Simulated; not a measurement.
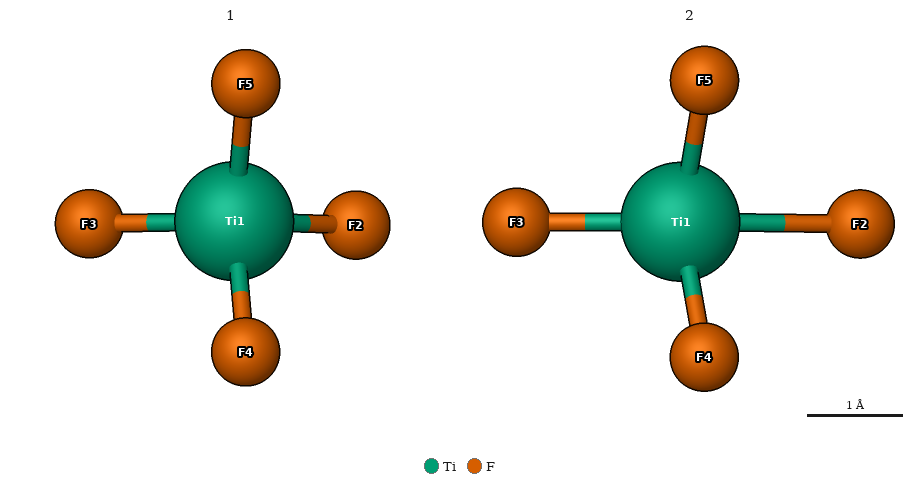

Two geometries of TiF$_{4}$, drawn at one scale. One is the start of a relaxation, the other its converged end. The picture is a ball-and-stick view, seen face on.

The calculation used RKS PBE0-D4/def2-TZVP. (force threshold 0.005 eV/Å; at most 200 steps)

**Which geometry has the lower energy?**

Structure 1 is the relaxed one. The largest move after the best rigid fit is that of F2, 0.58 Å. By element the largest moves are F 0.58 Å, Ti 0.23 Å. Near-neighbour distances that change, for instance: Ti1–F2 2.015 → 1.740 Å, Ti1–F3 1.745 → 1.740 Å, Ti1–F4 1.735 → 1.740 Å. Among the angles between lasting bonds that change: F2–Ti1–F3 153.6° → 109.5°, F2–Ti1–F4 91.7° → 109.5°, F3–Ti1–F4 102.2° → 109.5°. The energy falls by 1.507 eV in 5 geometry steps. The largest force component goes from 4.3 to 0.00014 eV/Å.

Time and hardware: the PBE0-D4/def2-TZVP relaxation behind this (5 atoms in its input) took 16 s of wall time on 8 threads of Intel Xeon at 2.5 GHz. The host was shared with other jobs. The program was a development build.
